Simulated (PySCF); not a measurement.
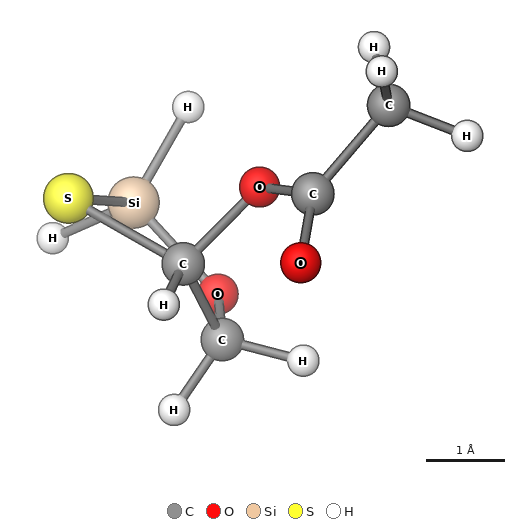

*The structure (ball-and-stick view, seen at a tilt).*

C4H8O3SSi: NMR shielding calculation

System: C4H8O3SSi.
Method: GIAO PBE0/pcSseg-1 NMR shielding, non-relativistic, gas phase (PySCF 2.14.0).

The geometry comes from this level: GFN2-xTB. It belongs to a series of runs on one base structure; here: H on C replaced by OCOCH3. Figures and captions count atoms from 1; the log counts them from 0 in places.

What the program printed
```
coarse grid: 15816 points
cycle   1  E = -1069.6081504923  dE =  1.604e+00  |g| = 1.082e+00  |ddm| = 3.859e+00
cycle   2  E = -1069.1850518595  dE =  4.231e-01  |g| = 1.865e+00  |ddm| = 2.092e+00
cycle   3  E = -1069.8077152206  dE = -6.227e-01  |g| = 2.864e-01  |ddm| = 1.479e+00
cycle   4  E = -1069.8218962435  dE = -1.418e-02  |g| = 1.044e-01  |ddm| = 2.527e-01
cycle   5  E = -1069.8235839460  dE = -1.688e-03  |g| = 2.784e-02  |ddm| = 7.644e-02
cycle   6  E = -1069.8237561252  dE = -1.722e-04  |g| = 5.983e-03  |ddm| = 3.241e-02
cycle   7  E = -1069.8237625568  dE = -6.432e-06  |g| = 2.063e-03  |ddm| = 6.421e-03
final grid: 145104 points
cycle   8  E = -1069.9101394413  dE = -2.120e-05  |g| = 1.471e-02  |ddm| = 2.754e-02
cycle   9  E = -1069.9100859345  dE =  5.351e-05  |g| = 2.278e-02  |ddm| = 2.309e-02
cycle  10  E = -1069.9101760814  dE = -9.015e-05  |g| = 2.340e-03  |ddm| = 1.473e-02
cycle  11  E = -1069.9101770704  dE = -9.890e-07  |g| = 4.930e-04  |ddm| = 1.770e-03
cycle  12  E = -1069.9101771104  dE = -3.998e-08  |g| = 1.463e-04  |ddm| = 4.495e-04
cycle  13  E = -1069.9101771149  dE = -4.587e-09  |g| = 3.220e-05  |ddm| = 1.848e-04
cycle  14  E = -1069.9101771152  dE = -2.392e-10  |g| = 1.190e-05  |ddm| = 5.412e-05
```

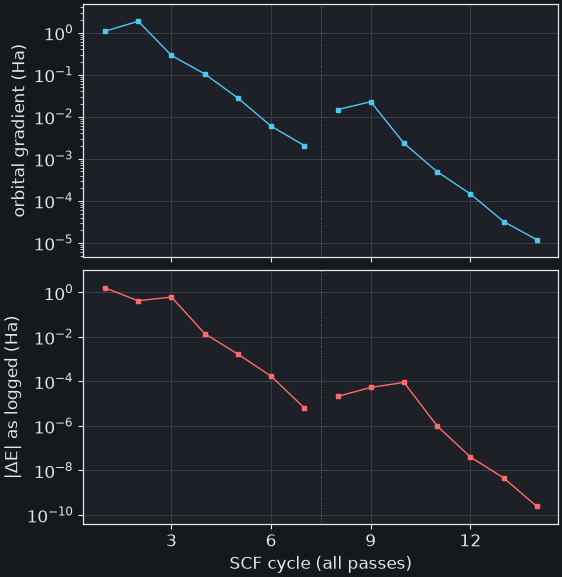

*Convergence of the self-consistent field: orbital gradient and size of the energy change against the SCF cycle. The dotted line marks the change from a coarse to the final integration grid.*

The first 7 cycles use a coarse grid, the final grid takes over at cycle 8, and the field converges after 14 cycles in all.

```
converged SCF energy = -1069.9101771152

GIAO shielding tensors (ppm)
atom      isotropic    diamagn.    paramagn.     s11        s22        s33       span
  0 C      164.058     249.646     -85.588    143.775    155.359    193.041     49.266
  1 C       12.474     250.074    -237.600    -90.689     56.419     71.694    162.383
  2 O      -95.735     403.230    -498.966   -376.301   -226.496    315.591    691.892
  3 O       80.303     406.637    -326.334    -99.693    137.232    203.369    303.063
  4 C      104.092     251.880    -147.789     66.055    117.808    128.412     62.357
  5 C      108.347     244.253    -135.906     80.666    111.688    132.685     52.019
  6 O      308.902     396.937     -88.035    259.254    277.419    390.033    130.779
  7 Si     343.856     879.897    -536.041    296.995    334.033    400.540    103.545
  8 S      595.175    1058.513    -463.338    399.816    537.797    847.911    448.094
  9 H       29.473      28.168       1.305     26.612     26.933     34.873      8.261
 10 H       29.594      26.497       3.098     26.062     27.368     35.353      9.290
 11 H       29.708      30.695      -0.987     24.757     30.768     33.599      8.842
 12 H       25.015      32.991      -7.976     20.575     24.509     29.960      9.386
 13 H       27.745      29.893      -2.148     22.274     26.555     34.406     12.132
 14 H       27.297      31.119      -3.821     22.492     27.565     31.835      9.343
 15 H       26.067      27.893      -1.826     22.534     22.854     32.812     10.279
 16 H       26.031      29.693      -3.662     22.623     22.967     32.504      9.881
```

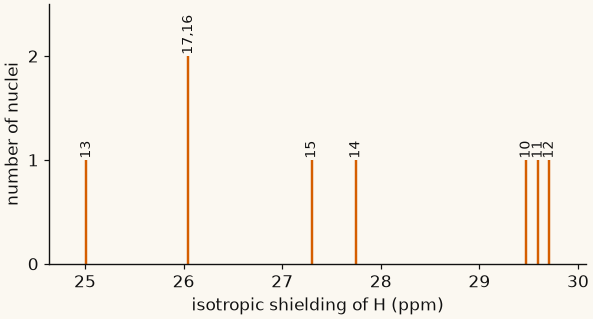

*Isotropic shieldings of the hydrogen nuclei in this fixed geometry, labelled by atom number; shielding grows to the right, so chemical shift grows to the left.*

The least shielded is H13 (25.0 ppm), the most shielded H12 (29.7 ppm).

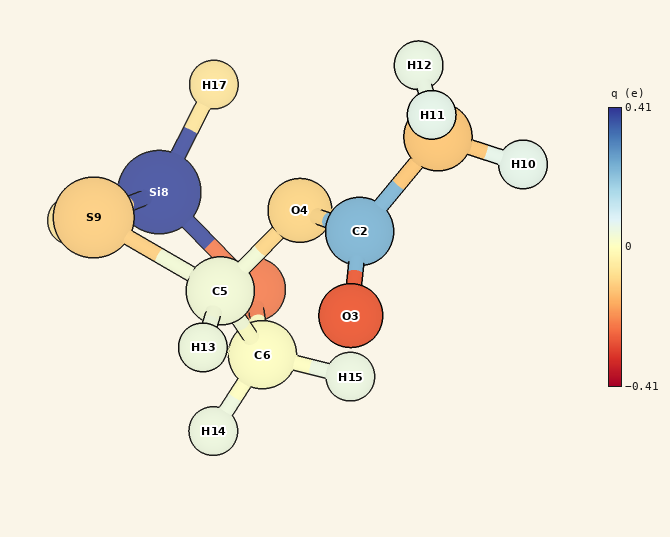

*Hirshfeld charges, as the colour of each atom (ball-and-stick view, seen at a tilt; atoms are numbered from 1 in the order of the input).*

By element: C −0.12 to +0.22, O −0.26 to −0.10, Si +0.39, S −0.11 and H −0.07 to +0.06 e.

This output came from the following input.

The input
```
{"job": {"kind": "nmr", "xc": "PBE0", "basis": "pcSseg-1"}, "charge": 0, "multiplicity": 1}
C      2.898820     0.309681    -0.124313
C      1.790252    -0.524439     0.451718
O      1.904949    -1.635050     0.891511
O      0.618498     0.136545     0.396991
C     -0.527346    -0.505109     0.926898
C     -1.434419    -0.986425    -0.204141
O     -2.131175     0.082297    -0.768437
Si    -2.428710     1.397191     0.138633
S     -1.430393     0.709517     1.919880
H      3.207896    -0.127600    -1.071932
H      3.751704     0.287485     0.549180
H      2.562252     1.328917    -0.282007
H     -0.215823    -1.335765     1.567562
H     -2.143724    -1.720689     0.191849
H     -0.828807    -1.454571    -0.986724
H     -3.841683     1.508262     0.441628
H     -1.759288     2.541782    -0.450360
```

The first line tells a small driver script what to run in PySCF; the rest is the geometry in Å.

Run as:
```bash
OMP_NUM_THREADS=1 python <driver script> task.json out
```

Results in brief

```tsv
quantity	value
outcome	converged
total energy	−1069.910177 hartree
HOMO	−7.30 eV
LUMO	−0.14 eV
dipole moment	1.83 D
isotropic shielding, C	12.5 to 164.1 ppm
isotropic shielding, O	−95.7 to 308.9 ppm
isotropic shielding, Si	343.9 ppm
isotropic shielding, S	595.2 ppm
isotropic shielding, H	25.0 to 29.7 ppm
hardware	1 CPU thread, shared host
wall time	76 s
peak memory	0.94 GiB
```

Hardware: one thread of Arm Neoverse N1. The machine was shared with other jobs.
